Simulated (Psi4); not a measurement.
# C3HN+ (SMILES [CH+]=[C]C#N) at 3 levels

Aim: a comparison of 3 runs (UHF/3-21G, UBLYP/aug-cc-pVDZ, UCCSD(T)/cc-pVDZ) of C3HN+. 

Program for the calculation: Psi4 1.11.

### 1 The molecule

C3HN+ has 5 atoms, charge +1, and is taken as a doublet. SMILES: `[CH+]=[C]C#N`. Geometry: relaxed at GFN2-xTB.

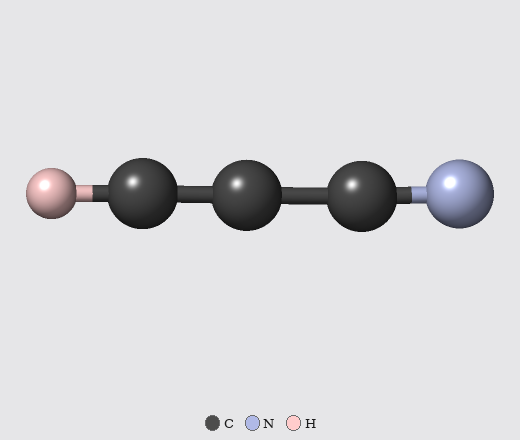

The structure, seen from a chosen angle (carbon dark grey, nitrogen light blue, hydrogen pink).

### 2 The energy at UHF/3-21G (run 1)

Contents of c3hn.xyz:

```xyz
5
C3HN
C     -0.469000     1.146180    -0.370260
C     -0.031310     0.059150    -0.012640
C      0.459660    -1.141590     0.375610
N      0.905610    -2.157750     0.678870
H     -0.864950     2.094010    -0.671570
```

Contents of calc.py:

```python
import psi4

psi4.set_memory('1600 MB')
psi4.set_num_threads(1)
psi4.set_output_file('output.dat', False)

with open('c3hn.xyz') as f:
    atoms = ''.join(f.readlines()[2:])
geom = psi4.geometry('1 2\n' + atoms + 'symmetry c1')

psi4.set_options({
    'basis': '3-21G',
    'reference': 'uhf',
    'puream': True,
    'e_convergence': 1e-09,
    'd_convergence': 1e-08,
    'scf_type': 'pk',
    'maxiter': 200,
})

result, w = psi4.energy('hf', return_wfn=True)
print(f'hf energy: {result:.10f} Eh')
```

Launch:

```bash
$ python calc.py
```

output.dat:

```text
[...]
  Running in c1 symmetry.
[...]
  Nuclear repulsion =   77.149708878245079
[...]
  Multiplicity = 2
[...]
  Nalpha       = 13
  Nbeta        = 12
[...]
    Number of basis functions: 38
[...]
   @UHF iter   1:  -167.14861718385777   -6.90059e-01   8.38416e-03 ADIIS/DIIS
[...]
   @UHF iter  28:  -167.22911851164352   -2.75691e-12   6.51955e-09 DIIS
[...]
   @S^2 Observed:                1.077343134E+00
[...]
    Orbital Energies [Eh]
    ---------------------
    Alpha Occupied:
       1A    -15.837822     2A    -11.598013     3A    -11.596351
       4A    -11.520282     5A     -1.579045     6A     -1.440939
       7A     -1.200036     8A     -1.047771     9A     -0.860779
      10A     -0.856677    11A     -0.843436    12A     -0.763621
      13A     -0.739035
    Alpha Virtual:
      14A     -0.208027    15A     -0.180767    16A      0.017125
      17A      0.069457    18A      0.082102    19A      0.128598
      20A      0.351735    21A      0.452822    22A      0.598121
      23A      0.622798    24A      0.709551    25A      0.724563
[...]
  @UHF Final Energy:  -167.22911851164352
   => Energetics <=
    Nuclear Repulsion Energy =             77.1497088782450788
    One-Electron Energy =                -370.0935073805287061
    Two-Electron Energy =                 125.7146799906401355
    Total Energy =                       -167.2291185116434917
  UHF NO Occupations:
  HONO-2 :   11  A 1.9309633
  HONO-1 :   12  A 1.9190567
[...]
 Multipole Moments:
 ------------------------------------------------------------------------------------
     Multipole            Electronic (a.u.)      Nuclear  (a.u.)        Total (a.u.)
 ------------------------------------------------------------------------------------
 L = 1.  Multiply by 2.5417464519 to convert [e a0] to [Debye]
 Dipole X            :          0.0859645           -1.0209201           -0.9349556
 Dipole Y            :         -0.2305645            2.4702281            2.2396636
 Dipole Z            :          0.0821880           -0.7917087           -0.7095207
 Magnitude           :                                                    2.5285677
[...]
```

The script printed:

```text
hf energy: -167.2291185116 Eh
```

Run time: 1.8 s. Hardware: 1 thread of AMD EPYC 9R45 (Zen 5), shared host; peak memory 0.18 GiB.

### 3 The energy at UBLYP/aug-cc-pVDZ (run 2)

Contents of c3hn.json:

```json
{
 "schema_name": "qcschema_input",
 "schema_version": 1,
 "molecule": {
  "schema_name": "qcschema_molecule",
  "schema_version": 2,
  "symbols": ["C", "C", "C", "N", "H"],
  "geometry": [-0.88628155, 2.16596629, -0.69968999, -0.05916732, 0.1117773, -0.02388614, 0.86863151, -2.15729245, 0.70980003, 1.71135488, -4.07755655, 1.28287837, -1.63451861, 3.9571054, -1.26908337],
  "molecular_charge": 1,
  "molecular_multiplicity": 2,
  "fix_symmetry": "c1",
  "fix_com": true,
  "fix_orientation": true
 },
 "driver": "energy",
 "model": {
  "method": "blyp",
  "basis": "aug-cc-pVDZ"
 },
 "keywords": {
  "reference": "uks",
  "puream": true,
  "e_convergence": 1e-09,
  "d_convergence": 1e-08,
  "scf_type": "pk",
  "dft_radial_points": 99,
  "dft_spherical_points": 590,
  "maxiter": 200,
  "scf_properties": ["QUADRUPOLE", "LOWDIN_CHARGES", "DIPOLE"]
 }
}
```

Launch:

```bash
$ psi4 --qcschema c3hn.json -n 1 --memory 1600MB
```

stdout:

```text
[...]
  Running in c1 symmetry.
[...]
  Nuclear repulsion =   77.149708885889410
[...]
  Multiplicity = 2
[...]
  Nalpha       = 13
  Nbeta        = 12
[...]
    Number of basis functions: 101
[...]
   @UKS iter   1:  -168.98980944548839   -1.64981e-01   5.10857e-03 DIIS/ADIIS
[...]
   @UKS iter  17:  -169.14162615507132   -4.54747e-12   7.60760e-09 DIIS
[...]
   @S^2 Observed:                7.552594915E-01
[...]
    Orbital Energies [Eh]
    ---------------------
    Alpha Occupied:
       1A    -14.355956     2A    -10.305891     3A    -10.300954
       4A    -10.282491     5A     -1.149068     6A     -1.043044
       7A     -0.912346     8A     -0.777518     9A     -0.655385
      10A     -0.637916    11A     -0.599173    12A     -0.581065
      13A     -0.558117
    Alpha Virtual:
      14A     -0.380155    15A     -0.361754    16A     -0.195221
      17A     -0.188405    18A     -0.182845    19A     -0.178958
      20A     -0.136825    21A     -0.121539    22A     -0.117993
      23A     -0.104137    24A     -0.071758    25A     -0.068198
[...]
  @UKS Final Energy:  -169.14162615507132
   => Energetics <=
    Nuclear Repulsion Energy =             77.1497088858894102
    One-Electron Energy =                -372.3490708529153608
    Two-Electron Energy =                 149.1025530260084224
    DFT Exchange-Correlation Energy =     -23.0448172140538041
    Empirical Dispersion Energy =           0.0000000000000000
    VV10 Nonlocal Energy =                  0.0000000000000000
    Total Energy =                       -169.1416261550713216
[...]
 Multipole Moments:
 ------------------------------------------------------------------------------------
     Multipole            Electronic (a.u.)      Nuclear  (a.u.)        Total (a.u.)
 ------------------------------------------------------------------------------------
 L = 1.  Multiply by 2.5417464519 to convert [e a0] to [Debye]
 Dipole X            :        -10.2243296            9.8840614           -0.3402682
 Dipole Y            :         24.6523386          -23.8630836            0.7892550
 Dipole Z            :         -7.8692355            7.6284086           -0.2408269
 Magnitude           :                                                    0.8925825
 L = 2.  Multiply by 1.3450342976 to convert [e a0^2] to [Debye ang]
 Quadrupole XX       :        -45.6984822           32.4338985          -13.2645837
 Quadrupole XY       :         75.3283042          -78.1159569           -2.7876527
[...]
```

The result, in JSON:

```text
{
 "driver": "energy",
 "model": {
  "method": "blyp",
  "basis": "aug-cc-pVDZ"
 },
 "success": true,
 "return_result": -169.14162615507132,
 "properties": {
  "calcinfo_nbasis": 101,
  "calcinfo_nmo": 101,
  "calcinfo_nalpha": 13,
  "calcinfo_nbeta": 12,
  "calcinfo_natom": 5,
  "nuclear_repulsion_energy": 77.14970888588941,
  "return_energy": -169.14162615507132,
  "scf_one_electron_energy": -372.34907085291536,
  "scf_two_electron_energy": 149.10255302600842,
  "scf_xc_energy": -23.044817214053804,
  "scf_dipole_moment": [-0.3402681671650747, 0.789254984287961, -0.24082691668344935],
  "scf_total_energy": -169.14162615507132,
  "scf_iterations": 17
 }
}
```

Wall time 27 s (1 thread of AMD EPYC 9R45 (Zen 5), shared host); peak memory 0.7 GiB.

### 4 The energy at UCCSD(T)/cc-pVDZ (run 3)

Contents of c3hn.dat:

```
memory 1.6 GB

molecule molecule1 {
  1 2
  C     -0.469000     1.146180    -0.370260
  C     -0.031310     0.059150    -0.012640
  C      0.459660    -1.141590     0.375610
  N      0.905610    -2.157750     0.678870
  H     -0.864950     2.094010    -0.671570
  symmetry c1
  no_reorient
  no_com
}

set basis cc-pVDZ
set reference uhf
set puream true
set e_convergence 1e-09
set d_convergence 1e-08
set scf_type pk
set num_frozen_docc 4
set maxiter 200

energy("ccsd(t)")
```

Launch:

```bash
$ psi4 -n 1 c3hn.dat c3hn.out
```

c3hn.out:

```text
[...]
  Running in c1 symmetry.
[...]
  Nuclear repulsion =   77.149708878245079
[...]
  Multiplicity = 2
[...]
  Nalpha       = 13
  Nbeta        = 12
[...]
    Number of basis functions: 61
[...]
   @UHF iter   1:  -168.10622959179216   -7.81852e-01   5.05280e-03 ADIIS/DIIS
[...]
   @UHF iter  27:  -168.18618030062134   -9.69180e-12   8.63327e-09 DIIS
[...]
   @S^2 Observed:                1.076378060E+00
[...]
    Orbital Energies [Eh]
    ---------------------
    Alpha Occupied:
       1A    -15.903848     2A    -11.643988     3A    -11.639090
       4A    -11.568676     5A     -1.558879     6A     -1.430728
       7A     -1.192053     8A     -1.039608     9A     -0.863859
      10A     -0.848987    11A     -0.832039    12A     -0.767774
      13A     -0.734128
    Alpha Virtual:
      14A     -0.201788    15A     -0.177550    16A     -0.025333
      17A      0.062752    18A      0.076292    19A      0.092298
      20A      0.195080    21A      0.219412    22A      0.348598
      23A      0.372731    24A      0.407017    25A      0.454093
[...]
  @UHF Final Energy:  -168.18618030062134
   => Energetics <=
    Nuclear Repulsion Energy =             77.1497088782450788
    One-Electron Energy =                -371.7424035468502552
    Two-Electron Energy =                 126.4065143679838314
    Total Energy =                       -168.1861803006213449
  UHF NO Occupations:
  HONO-2 :   11  A 1.9313739
  HONO-1 :   12  A 1.9159671
[...]
 Multipole Moments:
 ------------------------------------------------------------------------------------
     Multipole            Electronic (a.u.)      Nuclear  (a.u.)        Total (a.u.)
 ------------------------------------------------------------------------------------
 L = 1.  Multiply by 2.5417464519 to convert [e a0] to [Debye]
 Dipole X            :        -10.3794952            9.8840613           -0.4954339
 Dipole Y            :         25.0347473          -23.8630836            1.1716638
 Dipole Z            :         -7.9939953            7.6284086           -0.3655867
 Magnitude           :                                                    1.3235952
[...]
      * MP2 total energy                      = -168.631014078048651
[...]
      * CCSD total energy                     = -168.679058788066357
[...]
      * CCSD(T) total energy                     = -168.702987177271211
[...]
```

Wall time 24 s (1 thread of AMD EPYC 9R45 (Zen 5), shared host); peak memory 0.31 GiB.

### 5 All runs side by side

| run | level | integration grid | frozen core orbitals | energy (Eh) | HOMO energy (eV) | LUMO energy (eV) | ⟨S²⟩ | wall time |
| --- | --- | --- | --- | --- | --- | --- | --- | --- |
| 1 | UHF/3-21G | – | 0 | -167.229119 | -19.17 | -9.45 | 1.077 | 1.8 s |
| 2 | UBLYP/aug-cc-pVDZ | 99 radial × 590 angular | 0 | -169.141626 | -14.97 | -14.70 | 0.755 | 27 s |
| 3 | UCCSD(T)/cc-pVDZ | – | 4 | -168.702987 | -18.99 | -8.98 | 1.076 | 24 s |

### 6 Results

```
                                                         quantity          value
                                              run 3: total energy  -168.70299 Eh
run 3: HOMO energy (Hartree–Fock orbitals) (highest over α and β)      -18.99 eV
 run 3: LUMO energy (Hartree–Fock orbitals) (lowest over α and β)       -8.98 eV
               run 3: correlation energy (4 core orbitals frozen)     -516.8 mEh
                                            run 3: (T) correction     -23.93 mEh
                         run 3: ⟨S²⟩ of the reference determinant          1.076
                                             run 3: T1 diagnostic          0.071
```

What this shows: Spin contamination of the reference: run 1 ⟨S²⟩ = 1.08, run 3 ⟨S²⟩ = 1.08. All runs together took 53 s, the longest 27 s.
